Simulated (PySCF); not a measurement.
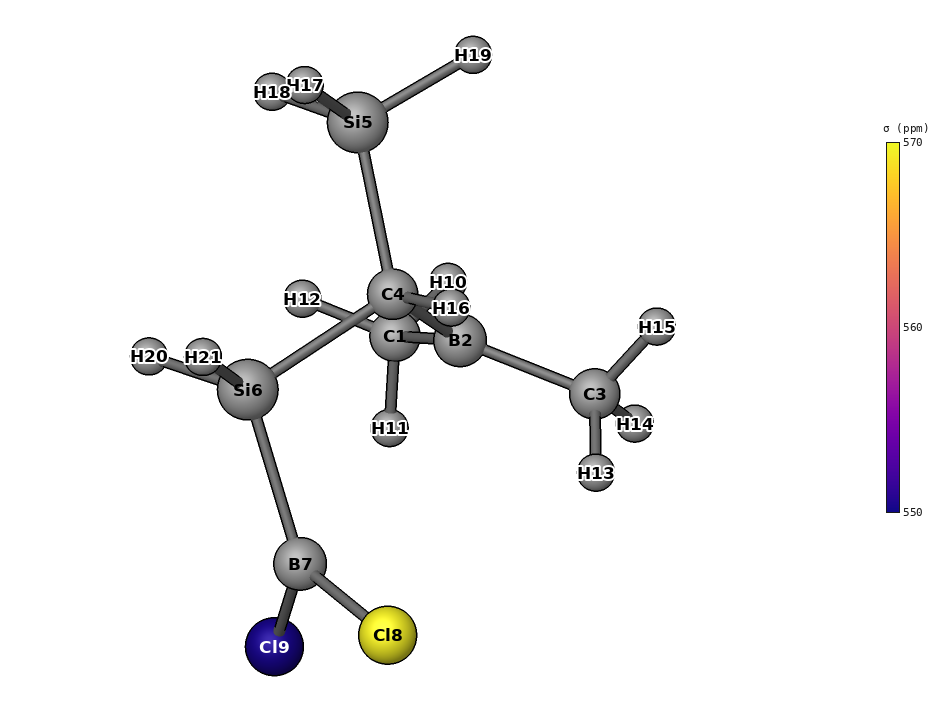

Atoms are coloured by their isotropic NMR shieldings (Cl only, the others grey). Computed geometry: GFN2-xTB optimisation. No frequency run is at hand to confirm it as a minimum. Level of theory: GIAO PBE0/pcSseg-1 NMR shielding, non-relativistic, gas phase (PySCF 2.14.0).

Give the isotropic NMR shieldings of the Cl atoms atom by atom.

```csv
atom,σ (ppm)
Cl8,569.5
Cl9,550.3
```

The geometry is semi-empirical. Around B, Si such bond lengths and angles can be off by a tenth of an ångström or more and by several degrees, and values that hang on the shape move with them.

The PBE0/pcSseg-1 NMR shielding run behind this (21 atoms in its input) took 1.9 min (wall time) on one thread of Arm Neoverse N1, with a peak memory of 1.1 GiB. The host was shared with other jobs.
